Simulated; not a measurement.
## Run report: Si2PH7, molecular dynamics (part 1 of 2)

Si2PH7, computed with RKS PBE/STO-3G.

It belongs to a series of runs on one base structure; here: dynamics from the last frame of an earlier run. Figures and captions count atoms from 1; the log counts them from 0 in places.

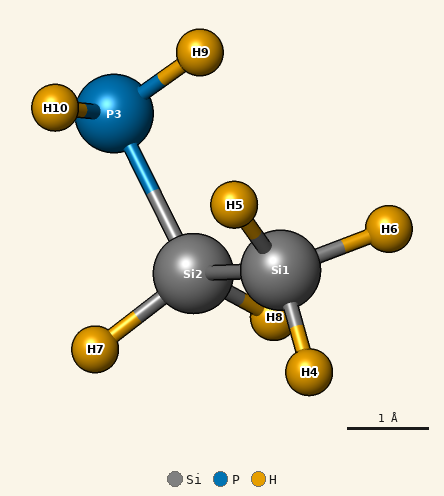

The input geometry (ball-and-stick view, seen at a tilt; atoms are numbered from 1 in the order of the input). Bond lengths as drawn: H–P 1.41 to 1.45 Å, H–Si 1.43 to 1.55 Å, P–Si 2.34 Å and Si–Si 2.33 Å.

The input
```yaml
crystal:
  periodic: [false, false, false]
  atoms:
    - { symbol: Si, position_ang: [-1.279, 0.733738, -0.633493] }
    - { symbol: Si, position_ang: [0.272759, -0.949649, -0.224529] }
    - { symbol: P, position_ang: [1.904323, -0.509003, 1.392415] }
    - { symbol: H, position_ang: [-2.089735, 0.566782, -1.799606] }
    - { symbol: H, position_ang: [-0.807364, 2.093865, -0.570268] }
    - { symbol: H, position_ang: [-2.300735, 0.501886, 0.425219] }
    - { symbol: H, position_ang: [1.193221, -1.353271, -1.409216] }
    - { symbol: H, position_ang: [-0.543355, -2.161915, 0.060798] }
    - { symbol: H, position_ang: [0.944163, 0.262212, 2.164932] }
    - { symbol: H, position_ang: [2.281207, 0.662625, 0.70696] }
basis:
  gaussian: { orbitals: STO-3G }
hamiltonian:
  xc: pbe
md:
  timestep: 0.5
  n_steps: 100
  ensemble: nvt_nose_hoover
  temperature: 1000.0
  initial_velocities: maxwell_boltzmann
  seed: 803579
  nose_hoover: { tau: 300.0, chain_length: 1 }
scf:
  lower_state_search: "off"
```

Launched with:
```bash
dft run input.yaml --threads 1 --pin off --max-ram 2048MiB --backend cpu --events-out ev --progress --plain --runs-dir out
```

Log
```
Engine: dft, aarch64-unknown-linux-gnu
Functional definition: PBE
  parameter kappa = 0.804
  parameter beta = 0.06672455060314922
  exchange = pbe_x(kappa = kappa, mu = beta*pi^2/3)
  correlation = pbe_c(beta = beta)
these checks for a lower state are left out or cut short: stability, starts, cluster_reference, orbital_swaps, neighbouring_geometries, increment
431 factors; integrals over basis functions are off by at most 8.1e-6 eV
mean field evaluation 1: about -24854.6957 eV, gradient 2.1e1 eV
mean field evaluation 2: about -24854.5734 eV, gradient 2.1e1 eV
mean field evaluation 4: about -24856.2828 eV, gradient 1.0e0 eV
mean field evaluation 8: about -24856.2387 eV, gradient 1.0e-2 eV
mean field -24856.23866238 eV, -913.4499226788 hartree, gradient 2.5e-6 eV, S^2 0.000000; 0 other end points of the search recorded, 0 dependent functions left out
the calculation of the forces begins
reference -24856.23868463 eV, -913.4499234965 hartree; 25, 25 occupied and 9, 9 virtual orbitals, 431 factors
md step     0: t =     0.00 fs  T =  1000.0 K  F+E_penalty+E_count = -24856.23866238 eV  E_kin = 1.034080 eV  conserved = -24855.20458239 eV  (12 SCF iters)
these checks for a lower state are left out or cut short: stability, starts, cluster_reference, orbital_swaps, neighbouring_geometries, increment
431 factors; integrals over basis functions are off by at most 8.0e-6 eV
mean field evaluation 16: about -24856.3115 eV, gradient 2.4e-3 eV
mean field -24856.26200081 eV, -913.4507803504 hartree, gradient 2.0e-6 eV, S^2 0.000000; 0 other end points of the search recorded, 0 dependent functions left out
the calculation of the forces begins
reference -24856.26202307 eV, -913.4507811682 hartree; 25, 25 occupied and 9, 9 virtual orbitals, 431 factors
md step     1: t =     0.50 fs  T =  1022.1 K  F+E_penalty+E_count = -24856.26200081 eV  E_kin = 1.056982 eV  conserved = -24855.20501852 eV  (17 SCF iters)
[... from here on the SCF iterations and repeated set-up lines of each step are left out, up to the last step ...]
md step     2: t =     1.00 fs  T =  1021.1 K  F+E_penalty+E_count = -24856.26108100 eV  E_kin = 1.055948 eV  conserved = -24855.20513316 eV  (17 SCF iters)
md step     3: t =     1.50 fs  T =   995.0 K  F+E_penalty+E_count = -24856.23384501 eV  E_kin = 1.028878 eV  conserved = -24855.20496638 eV  (17 SCF iters)
md step     4: t =     2.00 fs  T =   946.0 K  F+E_penalty+E_count = -24856.18281605 eV  E_kin = 0.978232 eV  conserved = -24855.20458368 eV  (17 SCF iters)
md step     5: t =     2.50 fs  T =   880.1 K  F+E_penalty+E_count = -24856.11411683 eV  E_kin = 0.910063 eV  conserved = -24855.20405319 eV  (17 SCF iters)
md step     6: t =     3.00 fs  T =   805.5 K  F+E_penalty+E_count = -24856.03639825 eV  E_kin = 0.832964 eV  conserved = -24855.20343500 eV  (16 SCF iters)
md step     7: t =     3.50 fs  T =   732.1 K  F+E_penalty+E_count = -24855.95980772 eV  E_kin = 0.757019 eV  conserved = -24855.20278997 eV  (15 SCF iters)
md step     8: t =     4.00 fs  T =   669.9 K  F+E_penalty+E_count = -24855.89491375 eV  E_kin = 0.692726 eV  conserved = -24855.20219182 eV  (15 SCF iters)
md step     9: t =     4.50 fs  T =   628.3 K  F+E_penalty+E_count = -24855.85142897 eV  E_kin = 0.649699 eV  conserved = -24855.20173772 eV  (16 SCF iters)
md step    10: t =     5.00 fs  T =   614.1 K  F+E_penalty+E_count = -24855.83659321 eV  E_kin = 0.635058 eV  conserved = -24855.20154787 eV  (16 SCF iters)
md step    11: t =     5.50 fs  T =   630.1 K  F+E_penalty+E_count = -24855.85328699 eV  E_kin = 0.651574 eV  conserved = -24855.20173122 eV  (15 SCF iters)
md step    12: t =     6.00 fs  T =   673.2 K  F+E_penalty+E_count = -24855.89840728 eV  E_kin = 0.696107 eV  conserved = -24855.20232618 eV  (15 SCF iters)
md step    13: t =     6.50 fs  T =   734.2 K  F+E_penalty+E_count = -24855.96241106 eV  E_kin = 0.759203 eV  conserved = -24855.20324379 eV  (15 SCF iters)
md step    14: t =     7.00 fs  T =   799.3 K  F+E_penalty+E_count = -24856.03080476 eV  E_kin = 0.826584 eV  conserved = -24855.20426780 eV  (16 SCF iters)
md step    15: t =     7.50 fs  T =   853.4 K  F+E_penalty+E_count = -24856.08755018 eV  E_kin = 0.882496 eV  conserved = -24855.20511497 eV  (16 SCF iters)
md step    16: t =     8.00 fs  T =   883.9 K  F+E_penalty+E_count = -24856.11944436 eV  E_kin = 0.913989 eV  conserved = -24855.20553080 eV  (16 SCF iters)
md step    17: t =     8.50 fs  T =   884.6 K  F+E_penalty+E_count = -24856.12006027 eV  E_kin = 0.914785 eV  conserved = -24855.20536688 eV  (16 SCF iters)
md step    18: t =     9.00 fs  T =   858.2 K  F+E_penalty+E_count = -24856.09200834 eV  E_kin = 0.887482 eV  conserved = -24855.20463431 eV  (16 SCF iters)
md step    19: t =     9.50 fs  T =   815.5 K  F+E_penalty+E_count = -24856.04669976 eV  E_kin = 0.843300 eV  conserved = -24855.20352315 eV  (16 SCF iters)
md step    20: t =    10.00 fs  T =   772.8 K  F+E_penalty+E_count = -24856.00134202 eV  E_kin = 0.799113 eV  conserved = -24855.20236888 eV  (16 SCF iters)
md step    21: t =    10.50 fs  T =   746.9 K  F+E_penalty+E_count = -24855.97371677 eV  E_kin = 0.772315 eV  conserved = -24855.20155825 eV  (16 SCF iters)
md step    22: t =    11.00 fs  T =   749.6 K  F+E_penalty+E_count = -24855.97631624 eV  E_kin = 0.775124 eV  conserved = -24855.20136595 eV  (16 SCF iters)
md step    23: t =    11.50 fs  T =   783.8 K  F+E_penalty+E_count = -24856.01217862 eV  E_kin = 0.810538 eV  conserved = -24855.20183343 eV  (16 SCF iters)
md step    24: t =    12.00 fs  T =   843.0 K  F+E_penalty+E_count = -24856.07423134 eV  E_kin = 0.871686 eV  conserved = -24855.20275923 eV  (16 SCF iters)
md step    25: t =    12.50 fs  T =   913.6 K  F+E_penalty+E_count = -24856.14828196 eV  E_kin = 0.944710 eV  conserved = -24855.20380951 eV  (16 SCF iters)
md step    26: t =    13.00 fs  T =   980.2 K  F+E_penalty+E_count = -24856.21802592 eV  E_kin = 1.013610 eV  conserved = -24855.20467867 eV  (16 SCF iters)
md step    27: t =    13.50 fs  T =  1029.8 K  F+E_penalty+E_count = -24856.26977110 eV  E_kin = 1.064877 eV  conserved = -24855.20518457 eV  (16 SCF iters)
md step    28: t =    14.00 fs  T =  1054.4 K  F+E_penalty+E_count = -24856.29533701 eV  E_kin = 1.090366 eV  conserved = -24855.20528986 eV  (16 SCF iters)
md step    29: t =    14.50 fs  T =  1052.2 K  F+E_penalty+E_count = -24856.29278090 eV  E_kin = 1.088068 eV  conserved = -24855.20506028 eV  (16 SCF iters)
md step    30: t =    15.00 fs  T =  1026.3 K  F+E_penalty+E_count = -24856.26550081 eV  E_kin = 1.061263 eV  conserved = -24855.20461296 eV  (16 SCF iters)
md step    31: t =    15.50 fs  T =   983.3 K  F+E_penalty+E_count = -24856.22050619 eV  E_kin = 1.016842 eV  conserved = -24855.20406576 eV  (16 SCF iters)
md step    32: t =    16.00 fs  T =   931.7 K  F+E_penalty+E_count = -24856.16657178 eV  E_kin = 0.963485 eV  conserved = -24855.20351383 eV  (16 SCF iters)
md step    33: t =    16.50 fs  T =   880.2 K  F+E_penalty+E_count = -24856.11271592 eV  E_kin = 0.910153 eV  conserved = -24855.20301380 eV  (15 SCF iters)
md step    34: t =    17.00 fs  T =   836.6 K  F+E_penalty+E_count = -24856.06720802 eV  E_kin = 0.865085 eV  conserved = -24855.20259762 eV  (15 SCF iters)
md step    35: t =    17.50 fs  T =   807.6 K  F+E_penalty+E_count = -24856.03694640 eV  E_kin = 0.835146 eV  conserved = -24855.20229902 eV  (16 SCF iters)
md step    36: t =    18.00 fs  T =   797.9 K  F+E_penalty+E_count = -24856.02679310 eV  E_kin = 0.825127 eV  conserved = -24855.20218821 eV  (16 SCF iters)
md step    37: t =    18.50 fs  T =   809.1 K  F+E_penalty+E_count = -24856.03845593 eV  E_kin = 0.836642 eV  conserved = -24855.20236056 eV  (16 SCF iters)
md step    38: t =    19.00 fs  T =   838.2 K  F+E_penalty+E_count = -24856.06908424 eV  E_kin = 0.866778 eV  conserved = -24855.20287941 eV  (16 SCF iters)
md step    39: t =    19.50 fs  T =   877.4 K  F+E_penalty+E_count = -24856.11044168 eV  E_kin = 0.907343 eV  conserved = -24855.20370051 eV  (16 SCF iters)
md step    40: t =    20.00 fs  T =   914.5 K  F+E_penalty+E_count = -24856.14972476 eV  E_kin = 0.945713 eV  conserved = -24855.20464353 eV  (15 SCF iters)
md step    41: t =    20.50 fs  T =   935.8 K  F+E_penalty+E_count = -24856.17242019 eV  E_kin = 0.967646 eV  conserved = -24855.20543666 eV  (15 SCF iters)
md step    42: t =    21.00 fs  T =   929.7 K  F+E_penalty+E_count = -24856.16652393 eV  E_kin = 0.961413 eV  conserved = -24855.20580554 eV  (15 SCF iters)
md step    43: t =    21.50 fs  T =   891.5 K  F+E_penalty+E_count = -24856.12674002 eV  E_kin = 0.921896 eV  conserved = -24855.20557123 eV  (16 SCF iters)
md step    44: t =    22.00 fs  T =   825.1 K  F+E_penalty+E_count = -24856.05718426 eV  E_kin = 0.853218 eV  conserved = -24855.20472319 eV  (16 SCF iters)
md step    45: t =    22.50 fs  T =   743.5 K  F+E_penalty+E_count = -24855.97146354 eV  E_kin = 0.768798 eV  conserved = -24855.20345092 eV  (16 SCF iters)
md step    46: t =    23.00 fs  T =   665.6 K  F+E_penalty+E_count = -24855.88960383 eV  E_kin = 0.688288 eV  conserved = -24855.20212812 eV  (16 SCF iters)
md step    47: t =    23.50 fs  T =   611.1 K  F+E_penalty+E_count = -24855.83223759 eV  E_kin = 0.631882 eV  conserved = -24855.20119370 eV  (16 SCF iters)
md step    48: t =    24.00 fs  T =   593.5 K  F+E_penalty+E_count = -24855.81387704 eV  E_kin = 0.613773 eV  conserved = -24855.20096769 eV  (16 SCF iters)
md step    49: t =    24.50 fs  T =   616.4 K  F+E_penalty+E_count = -24855.83805068 eV  E_kin = 0.637445 eV  conserved = -24855.20149578 eV  (16 SCF iters)
md step    50: t =    25.00 fs  T =   672.1 K  F+E_penalty+E_count = -24855.89657198 eV  E_kin = 0.694956 eV  conserved = -24855.20253633 eV  (16 SCF iters)
md step    51: t =    25.50 fs  T =   745.0 K  F+E_penalty+E_count = -24855.97313446 eV  E_kin = 0.770388 eV  conserved = -24855.20370109 eV  (16 SCF iters)
md step    52: t =    26.00 fs  T =   817.7 K  F+E_penalty+E_count = -24856.04921201 eV  E_kin = 0.845566 eV  conserved = -24855.20463914 eV  (16 SCF iters)
md step    53: t =    26.50 fs  T =   875.6 K  F+E_penalty+E_count = -24856.10950921 eV  E_kin = 0.905390 eV  conserved = -24855.20515633 eV  (16 SCF iters)
md step    54: t =    27.00 fs  T =   910.0 K  F+E_penalty+E_count = -24856.14512101 eV  E_kin = 0.940973 eV  conserved = -24855.20523107 eV  (16 SCF iters)
md step    55: t =    27.50 fs  T =   918.9 K  F+E_penalty+E_count = -24856.15408037 eV  E_kin = 0.950251 eV  conserved = -24855.20496003 eV  (16 SCF iters)
md step    56: t =    28.00 fs  T =   905.8 K  F+E_penalty+E_count = -24856.14002361 eV  E_kin = 0.936713 eV  conserved = -24855.20448955 eV  (16 SCF iters)
md step    57: t =    28.50 fs  T =   877.4 K  F+E_penalty+E_count = -24856.11000034 eV  E_kin = 0.907266 eV  conserved = -24855.20396010 eV  (15 SCF iters)
md step    58: t =    29.00 fs  T =   841.4 K  F+E_penalty+E_count = -24856.07231004 eV  E_kin = 0.870116 eV  conserved = -24855.20346618 eV  (16 SCF iters)
md step    59: t =    29.50 fs  T =   805.8 K  F+E_penalty+E_count = -24856.03496138 eV  E_kin = 0.833232 eV  conserved = -24855.20304708 eV  (16 SCF iters)
md step    60: t =    30.00 fs  T =   777.1 K  F+E_penalty+E_count = -24856.00493137 eV  E_kin = 0.803587 eV  conserved = -24855.20270646 eV  (16 SCF iters)
md step    61: t =    30.50 fs  T =   761.0 K  F+E_penalty+E_count = -24855.98793731 eV  E_kin = 0.786886 eV  conserved = -24855.20245692 eV  (16 SCF iters)
md step    62: t =    31.00 fs  T =   761.2 K  F+E_penalty+E_count = -24855.98808460 eV  E_kin = 0.787176 eV  conserved = -24855.20235888 eV  (16 SCF iters)
md step    63: t =    31.50 fs  T =   779.3 K  F+E_penalty+E_count = -24856.00688051 eV  E_kin = 0.805868 eV  conserved = -24855.20250897 eV  (16 SCF iters)
md step    64: t =    32.00 fs  T =   812.7 K  F+E_penalty+E_count = -24856.04181243 eV  E_kin = 0.840385 eV  conserved = -24855.20297337 eV  (16 SCF iters)
md step    65: t =    32.50 fs  T =   854.2 K  F+E_penalty+E_count = -24856.08546815 eV  E_kin = 0.883356 eV  conserved = -24855.20371006 eV  (16 SCF iters)
md step    66: t =    33.00 fs  T =   893.0 K  F+E_penalty+E_count = -24856.12629640 eV  E_kin = 0.923402 eV  conserved = -24855.20454707 eV  (16 SCF iters)
md step    67: t =    33.50 fs  T =   916.5 K  F+E_penalty+E_count = -24856.15130785 eV  E_kin = 0.947786 eV  conserved = -24855.20523243 eV  (16 SCF iters)
md step    68: t =    34.00 fs  T =   915.0 K  F+E_penalty+E_count = -24856.14994020 eV  E_kin = 0.946179 eV  conserved = -24855.20553020 eV  (16 SCF iters)
md step    69: t =    34.50 fs  T =   884.1 K  F+E_penalty+E_count = -24856.11768378 eV  E_kin = 0.914208 eV  conserved = -24855.20530354 eV  (16 SCF iters)
md step    70: t =    35.00 fs  T =   827.3 K  F+E_penalty+E_count = -24856.05817665 eV  E_kin = 0.855496 eV  conserved = -24855.20456433 eV  (16 SCF iters)
md step    71: t =    35.50 fs  T =   755.7 K  F+E_penalty+E_count = -24855.98296767 eV  E_kin = 0.781414 eV  conserved = -24855.20349016 eV  (16 SCF iters)
md step    72: t =    36.00 fs  T =   685.0 K  F+E_penalty+E_count = -24855.90872557 eV  E_kin = 0.708320 eV  conserved = -24855.20239066 eV  (16 SCF iters)
md step    73: t =    36.50 fs  T =   631.4 K  F+E_penalty+E_count = -24855.85244888 eV  E_kin = 0.652867 eV  conserved = -24855.20161322 eV  (16 SCF iters)
md step    74: t =    37.00 fs  T =   606.2 K  F+E_penalty+E_count = -24855.82616167 eV  E_kin = 0.626834 eV  conserved = -24855.20140318 eV  (16 SCF iters)
md step    75: t =    37.50 fs  T =   612.6 K  F+E_penalty+E_count = -24855.83317876 eV  E_kin = 0.633506 eV  conserved = -24855.20179343 eV  (16 SCF iters)
md step    76: t =    38.00 fs  T =   645.2 K  F+E_penalty+E_count = -24855.86756587 eV  E_kin = 0.667139 eV  conserved = -24855.20259540 eV  (16 SCF iters)
md step    77: t =    38.50 fs  T =   692.1 K  F+E_penalty+E_count = -24855.91692572 eV  E_kin = 0.715644 eV  conserved = -24855.20350246 eV  (16 SCF iters)
md step    78: t =    39.00 fs  T =   739.9 K  F+E_penalty+E_count = -24855.96703057 eV  E_kin = 0.765078 eV  conserved = -24855.20423014 eV  (16 SCF iters)
md step    79: t =    39.50 fs  T =   777.4 K  F+E_penalty+E_count = -24856.00621625 eV  E_kin = 0.803943 eV  conserved = -24855.20461345 eV  (16 SCF iters)
md step    80: t =    40.00 fs  T =   798.6 K  F+E_penalty+E_count = -24856.02802856 eV  E_kin = 0.825803 eV  conserved = -24855.20463013 eV  (16 SCF iters)
md step    81: t =    40.50 fs  T =   802.5 K  F+E_penalty+E_count = -24856.03170388 eV  E_kin = 0.829807 eV  conserved = -24855.20436901 eV  (16 SCF iters)
md step    82: t =    41.00 fs  T =   792.5 K  F+E_penalty+E_count = -24856.02093182 eV  E_kin = 0.819500 eV  conserved = -24855.20397186 eV  (16 SCF iters)
md step    83: t =    41.50 fs  T =   774.4 K  F+E_penalty+E_count = -24856.00175916 eV  E_kin = 0.800796 eV  conserved = -24855.20357085 eV  (16 SCF iters)
md step    84: t =    42.00 fs  T =   754.3 K  F+E_penalty+E_count = -24855.98056348 eV  E_kin = 0.779993 eV  conserved = -24855.20324491 eV  (16 SCF iters)
md step    85: t =    42.50 fs  T =   737.4 K  F+E_penalty+E_count = -24855.96280614 eV  E_kin = 0.762548 eV  conserved = -24855.20299970 eV  (15 SCF iters)
md step    86: t =    43.00 fs  T =   728.0 K  F+E_penalty+E_count = -24855.95281651 eV  E_kin = 0.752825 eV  conserved = -24855.20279874 eV  (15 SCF iters)
md step    87: t =    43.50 fs  T =   729.6 K  F+E_penalty+E_count = -24855.95417208 eV  E_kin = 0.754420 eV  conserved = -24855.20262614 eV  (15 SCF iters)
md step    88: t =    44.00 fs  T =   744.8 K  F+E_penalty+E_count = -24855.96978837 eV  E_kin = 0.770196 eV  conserved = -24855.20253570 eV  (15 SCF iters)
md step    89: t =    44.50 fs  T =   775.0 K  F+E_penalty+E_count = -24856.00104838 eV  E_kin = 0.801428 eV  conserved = -24855.20263606 eV  (16 SCF iters)
md step    90: t =    45.00 fs  T =   818.4 K  F+E_penalty+E_count = -24856.04620986 eV  E_kin = 0.846290 eV  conserved = -24855.20301260 eV  (16 SCF iters)
md step    91: t =    45.50 fs  T =   869.1 K  F+E_penalty+E_count = -24856.09923376 eV  E_kin = 0.898768 eV  conserved = -24855.20364090 eV  (16 SCF iters)
md step    92: t =    46.00 fs  T =   917.9 K  F+E_penalty+E_count = -24856.15025609 eV  E_kin = 0.949154 eV  conserved = -24855.20436458 eV  (16 SCF iters)
md step    93: t =    46.50 fs  T =   953.9 K  F+E_penalty+E_count = -24856.18800257 eV  E_kin = 0.986403 eV  conserved = -24855.20495449 eV  (16 SCF iters)
md step    94: t =    47.00 fs  T =   968.5 K  F+E_penalty+E_count = -24856.20328259 eV  E_kin = 1.001526 eV  conserved = -24855.20520597 eV  (16 SCF iters)
md step    95: t =    47.50 fs  T =   958.0 K  F+E_penalty+E_count = -24856.19213539 eV  E_kin = 0.990668 eV  conserved = -24855.20501297 eV  (16 SCF iters)
md step    96: t =    48.00 fs  T =   925.1 K  F+E_penalty+E_count = -24856.15744153 eV  E_kin = 0.956671 eV  conserved = -24855.20440910 eV  (16 SCF iters)
md step    97: t =    48.50 fs  T =   878.6 K  F+E_penalty+E_count = -24856.10838278 eV  E_kin = 0.908543 eV  conserved = -24855.20356890 eV  (16 SCF iters)
md step    98: t =    49.00 fs  T =   830.5 K  F+E_penalty+E_count = -24856.05775925 eV  E_kin = 0.858812 eV  conserved = -24855.20276171 eV  (16 SCF iters)
md step    99: t =    49.50 fs  T =   792.5 K  F+E_penalty+E_count = -24856.01786783 eV  E_kin = 0.819502 eV  conserved = -24855.20226321 eV  (16 SCF iters)
these checks for a lower state are left out or cut short: stability, starts, cluster_reference, orbital_swaps, neighbouring_geometries, increment
431 factors; integrals over basis functions are off by at most 1.5e-5 eV
mean field -24855.99634292 eV, -913.4410176028 hartree, gradient 1.6e-6 eV, S^2 0.000000; 0 other end points of the search recorded, 0 dependent functions left out
the calculation of the forces begins
reference -24855.99636492 eV, -913.4410184112 hartree; 25, 25 occupied and 9, 9 virtual orbitals, 431 factors
md step   100: t =    50.00 fs  T =   771.8 K  F+E_penalty+E_count = -24855.99634292 eV  E_kin = 0.798083 eV  conserved = -24855.20223709 eV  (16 SCF iters)
```

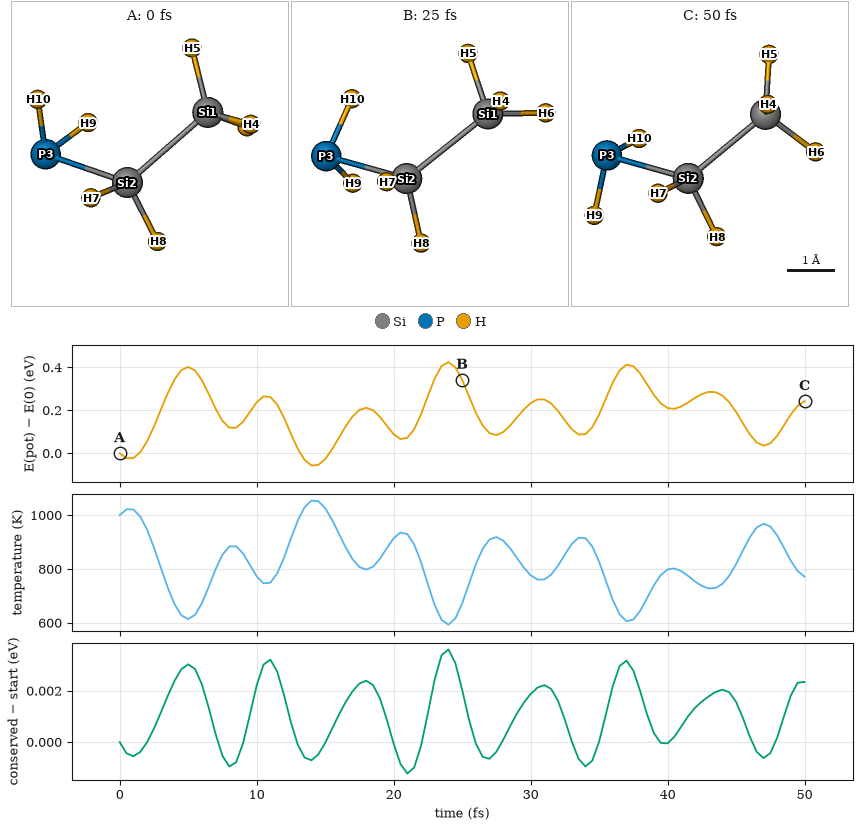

Frames of the molecular dynamics (ball-and-stick, seen at a tilt) above the curves, on which the letters mark them. The trajectory kept here has 101 frames over 50 fs. The temperature starts at 1000 K, ranges from 594 to 1054 K and averages 804 K over the second half. The potential energy ends 0.242 eV above its first value. The conserved quantity stays within 0.0048 eV. After an unweighted best fit of the last frame on the first, the root-mean-square displacement is 0.90 Å, and H9 has moved furthest (1.91 Å).

The PBE/STO-3G dynamics run behind this (10 atoms in its input) took 94 s of wall time on one thread of Arm Neoverse V2. The host was shared, so the time is rough. The program was a development build.
